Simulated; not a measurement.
## Ligand exchange: C3H6Ge + C2H5ClMg → C2H3ClGe + C3H8Mg

Species: C3H6Ge `C#[C][GeH2][CH3]`, singlet; C2H5ClMg `C[CH2][Mg][Cl]`, singlet; C2H3ClGe `C#[C][GeH2][Cl]`, singlet; C3H8Mg `C[CH2][Mg][CH3]`, singlet. The partners trade CH3 for Cl: Ge–CH3 and Mg–Cl bonds give way to Ge–Cl and Mg–CH3.

Shapes, held fixed at every level: PBE0-D4/def2-TZVP. Programs: an electronic-structure code. Electronic energies: no zero-point or thermal term.

| level | kind | ΔE (kJ/mol) | less CCSD(T)/def2-TZVPP | core time (sum over the molecules) |
| --- | --- | --- | --- | --- |
| HF/def2-SVP | Hartree–Fock | +168.7 | +23.5 | – |
| SPW92/def2-TZVPP | LDA | +138.8 | -6.4 | 13 s |
| PBE-D4/def2-TZVPP | GGA | +137.2 | -8.0 | 25 s |
| r2SCAN-D4/def2-TZVPP | meta-GGA | +147.0 | +1.8 | 45 s |
| B3LYP-D4/def2-TZVPP | global hybrid | +142.9 | -2.3 | 45 s |
| MP2/def2-TZVPP | perturbation theory | +147.1 | +1.9 | – |
| CCSD(T)/def2-SVP | coupled cluster or CI | +157.7 | +12.5 | 53 s |
| CCSD(T)/def2-TZVPP | coupled cluster or CI | +145.2 | 0.0 | 18 min |

The highest level, CCSD(T)/def2-TZVPP, gives ΔE = +145.2 kJ/mol; the levels span +137.2 to +168.7. The column of differences is taken from that level and isn't an error. No measured value is set beside it here. Relativity is left out for Ge. Outer-core shells of Ge, Mg are correlated, in sets that cover them unevenly. Core time is wall time times threads, on shared x86 and Arm servers, and rough.

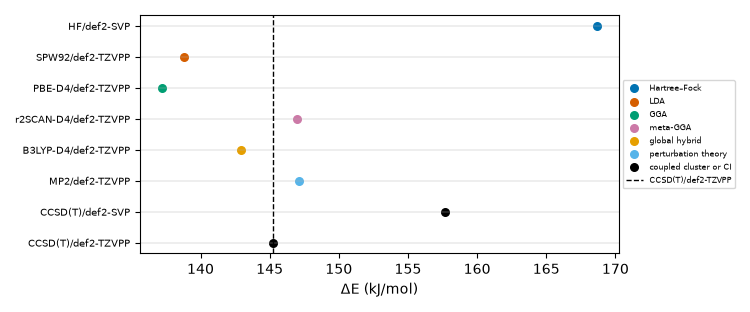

The values of the table, level by level.

Run times: 27 timed runs behind this (inputs of 7 to 12 atoms) took 0.6 s to 1.9 min of wall time each (median 3.1 s), on 2 to 4 threads of Arm Neoverse V1 or Arm Neoverse V2 (where recorded). Among them: PBE-D4/def2-TZVPP single point (4 runs), 1.1 to 2.1 s each; CCSD(T)/def2-TZVPP single point (4 runs), 28 s to 1.9 min each. This isn't a like-for-like benchmark. Some hosts were shared, so the times are rough. The program was a development build.
